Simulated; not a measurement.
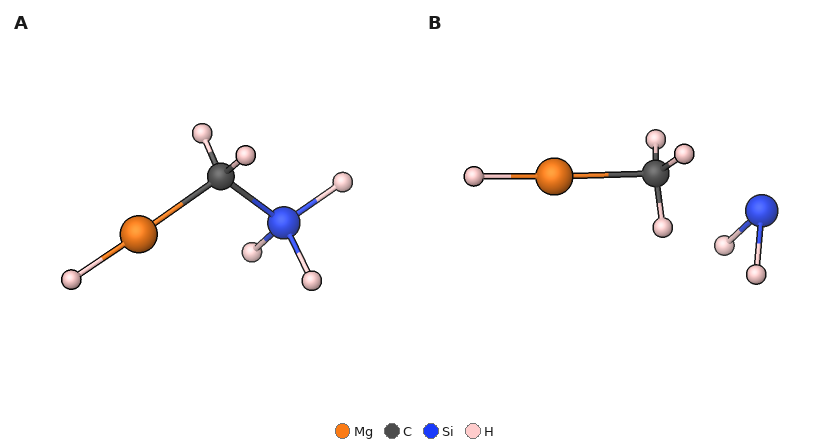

2 stationary structures of one formula. Geometries: PBE-D4/def2-SVP. Electronic energies: PBE-D4/def2-SVP, without zero-point energy. No frequency run is at hand to confirm each as a minimum. Each is one conformer, not always the lowest.

**Rank them by energy, lowest first.**

A is lowest; B lies 45.3 kcal/mol above it.

Of two timed runs behind this (inputs of 9 atoms), the shorter took 24 s of wall time and the longer 45 s, on 2 threads of Arm Neoverse V1. The hosts were shared, and the program was a development build.
